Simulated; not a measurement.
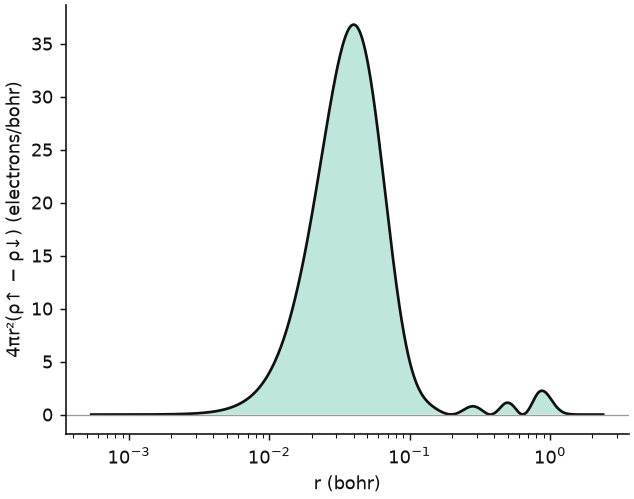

System: the Np⁸⁴⁺ ion, configuration [He] 2s2 2p4 7f1 (high spin). Computed with the in-house radial solver: scalar-relativistic Kohn-Sham, SCAN, spin-polarised, spherical densities, finite nucleus.

```
Z 93
configuration [He] 2s2 2p4 7f1
relativity scalar-relativistic
functional scan,scan
spin polarised
nucleus finite rms 5.7436 fm
c 137.035999084
```

The plot shows the radial spin density.

**Read the plot.**

The curve integrates to 3 unpaired electrons, held by 2p (+2) and 7f (+1). Its largest value, 36.8 electrons/bohr, lies near r = 0.040 bohr. Regions of the opposite sign are negligible.

Time and hardware: the run behind this needed 0.09 s of wall time on one thread (processor not recorded).
